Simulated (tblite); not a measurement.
C$_{3}$H$_{3}$BCl$_{2}$: geometry relaxation

The run: geometry relaxation of C$_{3}$H$_{3}$BCl$_{2}$. Method and program: GFN2-xTB geometry optimisation, gas phase (tblite 0.8.0).

It belongs to a series of runs on one base structure; here: terminal C group replaced by H.

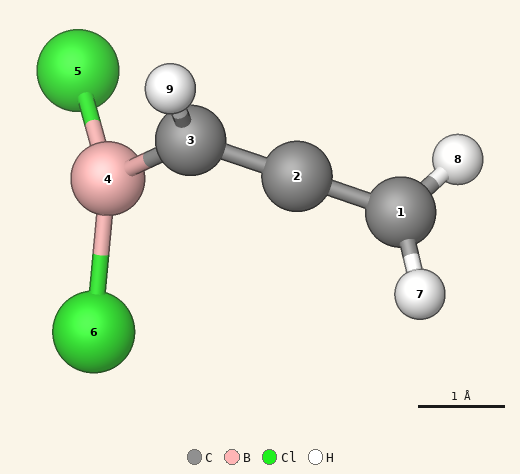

*The structure as given in the input (ball-and-stick view, seen at a tilt; atoms are numbered from 1 in the order of the input).*

## Input file
```
{"job": {"kind": "relax", "xc": "GFN2-xTB", "basis": "xTB"}, "charge": 0, "multiplicity": 1}
C     -1.851500     0.121600    -0.132500
C     -0.674300    -0.210900     0.259300
C      0.535700    -0.544300     0.655800
B      1.696500     0.171400    -0.088500
Cl     2.523100    -0.808300    -1.409900
Cl     1.746100     2.018000    -0.206200
H     -2.305200     0.963500     0.377600
H     -2.275200    -0.439500    -0.917700
H      0.618400    -1.265400     1.437000
```

The first line tells a small driver script what to run in tblite; the rest is the geometry in Å.

Run on 1 CPU thread, shared host.

Command:
```bash
OMP_NUM_THREADS=1 python <driver script> task.json out
```

## Output
```
step      E/eV     max force
  0    -496.69307    1.914
  1    -496.83748    1.683
  2    -496.98787    2.213
  3    -497.04404    0.828
  4    -497.06473    0.412
  5    -497.08764    0.436
  6    -497.09946    0.385
  7    -497.11145    0.333
  8    -497.12257    0.344
  9    -497.13187    0.303
 10    -497.13772    0.258
 11    -497.14183    0.228
 12    -497.14590    0.206
 13    -497.15024    0.217
 14    -497.15416    0.195
 15    -497.15819    0.186
 16    -497.16404    0.256
 17    -497.17417    0.419
 18    -497.18735    0.484
 19    -497.19827    0.363
 20    -497.20694    0.307
 21    -497.21440    0.254
 22    -497.22467    0.412
 23    -497.23572    0.435
 24    -497.24466    0.232
 25    -497.24954    0.202
 26    -497.25355    0.278
 27    -497.25954    0.345
 28    -497.27221    0.264
 29    -497.27723    0.243
 30    -497.28093    0.214
 31    -497.28608    0.409
 32    -497.29189    0.285
 33    -497.29862    0.190
 34    -497.30225    0.190
 35    -497.30831    0.311
 36    -497.31421    0.361
 37    -497.31911    0.239
 38    -497.32257    0.171
 39    -497.32584    0.237
 40    -497.32938    0.271
 41    -497.33390    0.194
 42    -497.33744    0.193
 43    -497.34054    0.216
 44    -497.34591    0.238
 45    -497.35374    0.260
 46    -497.36030    0.212
 47    -497.35940    0.309
 48    -497.36471    0.112
 49    -497.36542    0.083
 50    -497.36656    0.096
 51    -497.36726    0.117
 52    -497.36898    0.132
 53    -497.36977    0.076
 54    -497.37014    0.049
 55    -497.37034    0.050
 56    -497.37069    0.072
 57    -497.37129    0.095
 58    -497.37222    0.105
 59    -497.37301    0.073
 60    -497.37340    0.046
 61    -497.37348    0.038
 62    -497.37351    0.025
 63    -497.37354    0.012
 64    -497.37355    0.006
```

## Trajectory as extended XYZ (Å, eV, eV/Å), 12 of the 65 frames kept, from step=0 to step=64
```
9
Properties=species:S:1:pos:R:3:forces:R:3 step=0 energy=-496.69307
C    -1.8515    0.1216   -0.1325    0.3270   0.5060   0.5960
C    -0.6743   -0.2109    0.2593    1.2290  -0.3280   0.6960
C     0.5357   -0.5443    0.6558   -0.5490   0.9340  -0.3750
B     1.6965    0.1714   -0.0885    0.1360   0.4720  -1.6510
Cl    2.5231   -0.8083   -1.4099   -0.3760   1.0350   1.2950
Cl    1.7461    2.0180   -0.2062    0.1460  -1.9020   0.1610
H    -2.3052    0.9635    0.3776   -0.3710  -0.2990  -0.3860
H    -2.2752   -0.4395   -0.9177   -0.7790  -0.0290  -0.5740
H     0.6184   -1.2654    1.4370    0.2370  -0.3900   0.2370
9
Properties=species:S:1:pos:R:3:forces:R:3 step=6 energy=-497.09946
C    -1.8304    0.1243   -0.1239   -0.3000   0.2280   0.0800
C    -0.6651   -0.2102    0.3021    0.0930  -0.1140   0.2100
C     0.5492   -0.5060    0.6695   -0.3140  -0.0120  -0.1020
B     1.6449    0.1741   -0.1837    0.2350   0.0390  -0.1780
Cl    2.5445   -0.7381   -1.3303    0.1920  -0.0410   0.0530
Cl    1.7782    1.8859   -0.1985    0.0730   0.0780  -0.0190
H    -2.3597    0.9387    0.3398   -0.1410   0.0230  -0.0100
H    -2.3246   -0.3977   -0.9185   -0.0820  -0.0570  -0.1500
H     0.6764   -1.2650    1.4185    0.2440  -0.1450   0.1160
9
Properties=species:S:1:pos:R:3:forces:R:3 step=12 energy=-497.14590
C    -1.8707    0.1391   -0.1061    0.0270   0.0500   0.1530
C    -0.7156   -0.2235    0.3521    0.1150   0.0450  -0.0540
C     0.5251   -0.5220    0.6378   -0.1360   0.1080  -0.1110
B     1.6500    0.1675   -0.2110   -0.0830  -0.0110   0.0090
Cl    2.6267   -0.7456   -1.2948    0.0610  -0.0200   0.1350
Cl    1.8134    1.8818   -0.2077    0.0050  -0.0410  -0.0170
H    -2.4299    0.9539    0.3349    0.0730  -0.1410  -0.0380
H    -2.3408   -0.3820   -0.9259   -0.0040  -0.0020   0.0750
H     0.7553   -1.2633    1.3956   -0.0590   0.0130  -0.1530
9
Properties=species:S:1:pos:R:3:forces:R:3 step=17 energy=-497.17417
C    -1.9147    0.1423   -0.0536    0.0240  -0.1280  -0.2800
C    -0.7407   -0.1932    0.3579   -0.1710   0.1420  -0.0850
C     0.5023   -0.5054    0.5574    0.3740  -0.0990   0.1610
B     1.6467    0.1722   -0.2439    0.1440   0.0280   0.0020
Cl    2.7416   -0.7797   -1.1656    0.0870  -0.0430   0.0240
Cl    1.8422    1.8754   -0.2305   -0.0170   0.1230  -0.0850
H    -2.4820    0.9440    0.3598   -0.1880   0.2040   0.2560
H    -2.3546   -0.3838   -0.8837   -0.1520  -0.0700   0.0030
H     0.7728   -1.2656    1.2771   -0.1000  -0.1570   0.0040
9
Properties=species:S:1:pos:R:3:forces:R:3 step=23 energy=-497.23572
C    -1.9642    0.1630   -0.0225   -0.1240   0.1190   0.2570
C    -0.7397   -0.1012    0.2899    0.2740  -0.1680  -0.0390
C     0.5102   -0.4731    0.4490   -0.4130   0.1200  -0.0670
B     1.7242    0.1875   -0.2456    0.0150   0.0020  -0.0070
Cl    2.9432   -0.8321   -0.9275    0.0250   0.1730   0.0770
Cl    1.8680    1.9076   -0.3377    0.0280  -0.1790  -0.1070
H    -2.5671    0.9090    0.4887    0.2150  -0.2630  -0.1080
H    -2.4540   -0.4137   -0.7931   -0.0070   0.1720  -0.0580
H     0.6930   -1.3410    1.0735   -0.0130   0.0260   0.0510
9
Properties=species:S:1:pos:R:3:forces:R:3 step=29 energy=-497.27723
C    -2.0128    0.1448    0.0480   -0.0750   0.1040  -0.2070
C    -0.7531   -0.0707    0.2116    0.0320  -0.0780   0.0520
C     0.4893   -0.4622    0.3390    0.0480  -0.0810   0.0030
B     1.7655    0.1755   -0.2562   -0.1100   0.1490   0.0220
Cl    3.1268   -0.7914   -0.6644    0.0490  -0.1230   0.0430
Cl    1.9063    1.8790   -0.4926   -0.0980   0.0330  -0.0530
H    -2.5908    0.8427    0.6291    0.0820  -0.0510   0.1020
H    -2.5382   -0.3421   -0.7612   -0.0090   0.0730   0.0040
H     0.6205   -1.3695    0.9215    0.0810  -0.0280   0.0330
9
Properties=species:S:1:pos:R:3:forces:R:3 step=35 energy=-497.30831
C    -2.0092    0.1650    0.0213    0.1340  -0.1570  -0.0240
C    -0.7610   -0.1262    0.1744   -0.2540   0.1110  -0.0630
C     0.4852   -0.4851    0.3255    0.2730  -0.1160   0.0950
B     1.7518    0.1946   -0.2523    0.0920  -0.1660   0.0460
Cl    3.1759   -0.7706   -0.5293   -0.1720   0.0870   0.0790
Cl    1.8528    1.8700   -0.6138   -0.1230   0.0110  -0.0410
H    -2.5225    0.7799    0.7371   -0.0830   0.1250  -0.0160
H    -2.5895   -0.2294   -0.8001    0.0510   0.0870   0.0690
H     0.6302   -1.3923    0.9119    0.0820   0.0180  -0.1460
9
Properties=species:S:1:pos:R:3:forces:R:3 step=41 energy=-497.33390
C    -2.0119    0.1624    0.0509    0.0170   0.1670   0.0410
C    -0.7591   -0.1364    0.1259    0.0760  -0.1090   0.1410
C     0.4911   -0.5116    0.2739   -0.1360   0.0450  -0.0520
B     1.7635    0.1897   -0.2406   -0.0600   0.0350  -0.0080
Cl    3.2370   -0.7154   -0.2804    0.0090   0.0890   0.0060
Cl    1.7706    1.8263   -0.7796   -0.0090  -0.0350  -0.0230
H    -2.4962    0.7373    0.8296    0.0890  -0.0270  -0.0890
H    -2.6366   -0.0927   -0.7905    0.1050  -0.0610   0.0150
H     0.6552   -1.4538    0.7857   -0.0910  -0.1060  -0.0310
9
Properties=species:S:1:pos:R:3:forces:R:3 step=47 energy=-497.35940
C    -1.9774    0.2216    0.0945   -0.1220   0.0400  -0.0830
C    -0.7617   -0.1946    0.1621    0.1970   0.0030  -0.0740
C     0.4828   -0.6076    0.2117   -0.1100  -0.0540   0.0120
B     1.7249    0.1891   -0.2273    0.2210  -0.0680  -0.0760
Cl    3.2959   -0.5269    0.0350   -0.2340   0.1910  -0.0640
Cl    1.6333    1.7279   -1.0148   -0.0120  -0.1840   0.1450
H    -2.4426    0.7563    0.9061   -0.0160  -0.0220  -0.0010
H    -2.5839    0.0533   -0.7846    0.0590   0.0340   0.0980
H     0.6422   -1.6131    0.5921    0.0170   0.0610   0.0440
9
Properties=species:S:1:pos:R:3:forces:R:3 step=52 energy=-497.36898
C    -1.9715    0.2298    0.0848    0.1270  -0.0310   0.0210
C    -0.7563   -0.1962    0.1532   -0.0690  -0.0010  -0.0040
C     0.4810   -0.6222    0.2220    0.0590  -0.0470  -0.0190
B     1.7233    0.1689   -0.2363   -0.0120   0.0270   0.0230
Cl    3.2944   -0.4942    0.0208    0.0290  -0.0150  -0.0090
Cl    1.6062    1.7095   -1.0053   -0.0490  -0.0200   0.0220
H    -2.4345    0.7579    0.9014   -0.0010   0.0270  -0.0080
H    -2.5747    0.0705   -0.7923   -0.0320  -0.0040  -0.0170
H     0.6456   -1.6179    0.6265   -0.0530   0.0640  -0.0080
9
Properties=species:S:1:pos:R:3:forces:R:3 step=58 energy=-497.37222
C    -1.9537    0.2359    0.0727   -0.0920   0.0000  -0.0230
C    -0.7468   -0.2041    0.1582   -0.0010  -0.0150  -0.0130
C     0.4885   -0.6370    0.2334   -0.0680   0.0800   0.0000
B     1.7184    0.1652   -0.2302    0.0160  -0.0490  -0.0040
Cl    3.2988   -0.4972   -0.0279    0.0180   0.0190  -0.0080
Cl    1.5547    1.7152   -0.9639    0.0060   0.0360  -0.0050
H    -2.4187    0.7910    0.8714    0.0350   0.0060  -0.0080
H    -2.5657    0.0571   -0.7980    0.0500   0.0080   0.0280
H     0.6379   -1.6201    0.6591    0.0370  -0.0850   0.0320
9
Properties=species:S:1:pos:R:3:forces:R:3 step=64 energy=-497.37355
C    -1.9505    0.2368    0.0638   -0.0040   0.0000   0.0000
C    -0.7490   -0.2155    0.1653    0.0060  -0.0010  -0.0010
C     0.4868   -0.6442    0.2518    0.0020  -0.0010   0.0010
B     1.7108    0.1591   -0.2301    0.0010   0.0030   0.0010
Cl    3.2978   -0.4969   -0.0705   -0.0010   0.0010  -0.0010
Cl    1.5329    1.7241   -0.9361    0.0000  -0.0060   0.0020
H    -2.4073    0.8154    0.8495   -0.0010   0.0020   0.0000
H    -2.5544    0.0505   -0.8087   -0.0040   0.0000  -0.0010
H     0.6464   -1.6232    0.6899    0.0000   0.0010  -0.0020
```

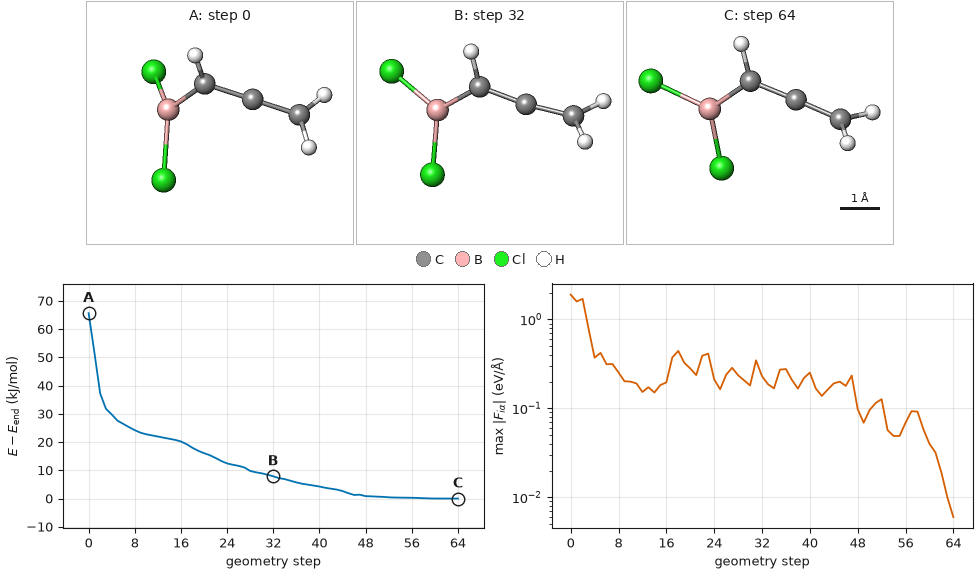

*Frames of the relaxation (ball-and-stick view, seen at a tilt) above the curves, on which the letters mark them (steps are counted from 0).*

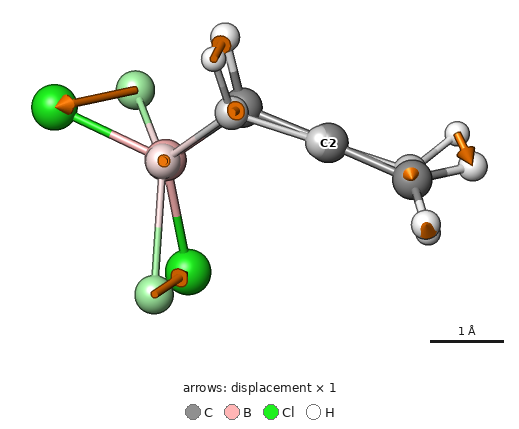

*Start (faint) and end (solid) with the displacements as orange arrows, at true length (ball-and-stick view, seen at a tilt). The two geometries are laid on each other by the best rigid fit.*

After 64 geometry steps the energy has fallen by 65.7 kJ/mol. The largest force component goes from 1.9 to 0.006 eV/Å. The largest move after the best rigid fit is that of Cl5, 1.56 Å. By element the largest moves are Cl 1.56 Å, H 0.74 Å, C 0.39 Å, B 0.18 Å. Among the contacts that change: B4–Cl6 1.851 → 1.726 Å, B4–Cl5 1.841 → 1.725 Å, C1–H8 1.054 → 1.077 Å, C3–H9 1.066 → 1.084 Å. Among the angles that change: H7–C1–H8 126.6° → 116.5°, C2–C3–B4 115.2° → 123.9°, B4–C3–H9 127.2° → 118.7°. (Atoms are counted from 1 in the order of the input.)

## Results in brief

```json
{"quantity": "outcome", "value": "converged"}
{"quantity": "total energy", "value": "−497.3736 eV"}
{"quantity": "peak memory", "value": "0.18 GiB"}
```

Time and hardware: the GFN2-xTB geometry optimisation behind this (9 atoms in its input) took 0.36 s of wall time on one thread of Arm Neoverse V1. The machine was shared with other jobs, which can slow a run.
